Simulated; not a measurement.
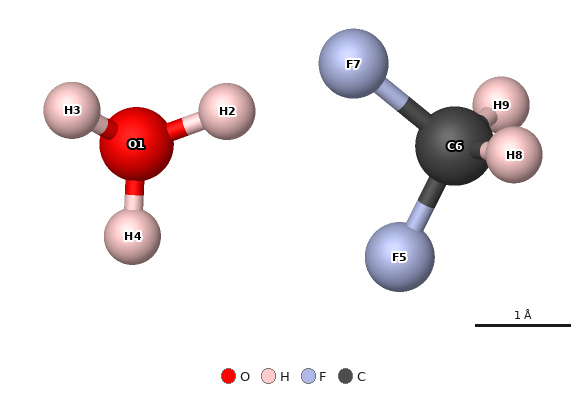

Figure 1. The structure (ball-and-stick view, seen at a tilt; atoms are numbered from 1 in the order of the input). Bond lengths as drawn: C–F 1.34 to 1.42 Å, C–H 1.09 Å and H–O 0.97 to 1.03 Å.

## CH₅F₂O: a changed input and its effect

System: CH₅F₂O, charge +1.
Method of run 1: RKS r2SCAN-D4/def2-TZVPPD.

The geometry comes from this level: PBE0-D4/def2-TZVP. Text and figures count atoms from 1; the logs count them from 0 in places.

Input, run 1:
```yaml
crystal:
  periodic: [false, false, false]
  atoms:
    - {symbol: O, position_ang: [0.056057, -0.121822, -1.826987]}
    - {symbol: H, position_ang: [0.316201, 0.194949, -0.881766]}
    - {symbol: H, position_ang: [0.152370, 0.559392, -2.514241]}
    - {symbol: H, position_ang: [-0.820037, -0.544096, -1.855281]}
    - {symbol: F, position_ang: [-0.918841, -0.754983, 0.963180]}
    - {symbol: C, position_ang: [0.057378, -0.029947, 1.523231]}
    - {symbol: F, position_ang: [0.717023, 0.605476, 0.442117]}
    - {symbol: H, position_ang: [-0.352886, 0.763489, 2.145223]}
    - {symbol: H, position_ang: [0.792634, -0.672458, 2.004523]}
basis:
  gaussian: {orbitals: "def2-TZVPPD.json"}
total_charge: 1
hamiltonian: {xc: r2scan, dispersion: d4}
```

Launched with:
```bash
dft run in.yaml --threads 4 --pin off --events-out ev --progress --plain --max-ram 9574MiB
```

Hardware: 4 threads of Arm Neoverse V2, 23 GiB of memory available, shared host.

Output (run 1):
```
Functional definition: r2SCAN
  parameter k0 = 0.174
  parameter k1 = 0.065
  parameter a1 = 4.9479
  exchange = r2scan_x(k0 = k0, k1 = k1, a1 = a1)
  correlation = r2scan_c
1047 factors; their error is unknown
mean field evaluation 1: about -8579.6001 eV, gradient 9.1e1 eV
mean field evaluation 2: about -8567.6865 eV, gradient 1.3e2 eV
mean field evaluation 4: about -8591.2201 eV, gradient 5.7e0 eV
mean field evaluation 8: about -8591.2794 eV, gradient 1.9e-1 eV
mean field evaluation 16: about -8591.2551 eV, gradient 9.7e-5 eV
mean field -8591.25512155 eV, -315.7228023551 hartree, gradient 3.5e-5 eV, S^2 0.000000; 0 other end points of the search recorded, 0 dependent functions left out
reference -8591.25513946 eV, -315.7228030132 hartree; 18, 18 occupied and 224, 224 virtual orbitals, 1047 factors
Total energy: -8591.27349178 eV, -315.7234774484 hartree
```

For run 2 the input was changed thus:
```diff
-    - {symbol: F, position_ang: [-0.918841, -0.754983, 0.963180]}
-    - {symbol: C, position_ang: [0.057378, -0.029947, 1.523231]}
-    - {symbol: F, position_ang: [0.717023, 0.605476, 0.442117]}
-    - {symbol: H, position_ang: [-0.352886, 0.763489, 2.145223]}
-    - {symbol: H, position_ang: [0.792634, -0.672458, 2.004523]}
+    - {symbol: F, position_ang: [-0.903803, -0.759485, 1.323554]}
+    - {symbol: C, position_ang: [0.072416, -0.034449, 1.883606]}
+    - {symbol: F, position_ang: [0.732061, 0.600974, 0.802492]}
+    - {symbol: H, position_ang: [-0.337848, 0.758987, 2.505597]}
+    - {symbol: H, position_ang: [0.807671, -0.676960, 2.364898]}
```

Predict how the results change.

With the same method and basis, run 2 lies 3.7 kcal/mol higher.

Output (run 2):
```
Functional definition: r2SCAN
  parameter k0 = 0.174
  parameter k1 = 0.065
  parameter a1 = 4.9479
  exchange = r2scan_x(k0 = k0, k1 = k1, a1 = a1)
  correlation = r2scan_c
1047 factors; their error is unknown
mean field evaluation 1: about -8579.1169 eV, gradient 9.2e1 eV
mean field evaluation 2: about -8565.7352 eV, gradient 1.3e2 eV
mean field evaluation 4: about -8591.0535 eV, gradient 6.3e0 eV
mean field evaluation 8: about -8591.1219 eV, gradient 2.3e-1 eV
mean field evaluation 16: about -8591.0977 eV, gradient 1.0e-4 eV
mean field -8591.09767281 eV, -315.7170162206 hartree, gradient 4.0e-5 eV, S^2 0.000000; 0 other end points of the search recorded, 0 dependent functions left out
reference -8591.09769117 eV, -315.7170168954 hartree; 18, 18 occupied and 224, 224 virtual orbitals, 1047 factors
Total energy: -8591.11512066 eV, -315.7176574171 hartree
```

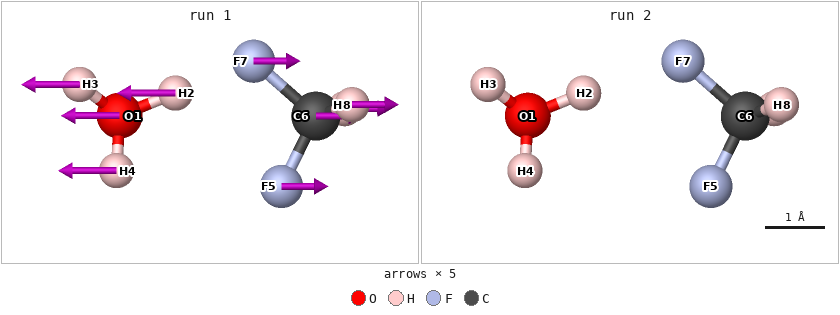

Figure 2. The two input geometries at one scale (ball-and-stick view, seen on its broad side). The pink arrows on the first give the shifts of the atoms after the best rigid fit, magnified 5 times. The largest moves after the best rigid fit, 0.20 Å, are those of O and H atoms. By element the largest moves are H 0.20 Å, O 0.20 Å, C 0.16 Å, F 0.16 Å.

The two runs side by side:

```csv
quantity,run 1,run 2
outcome,converged,converged
total energy (hartree),−315.723477,−315.717657
basis functions,242,242
wall time (shared host),3.1 s,3 s
```
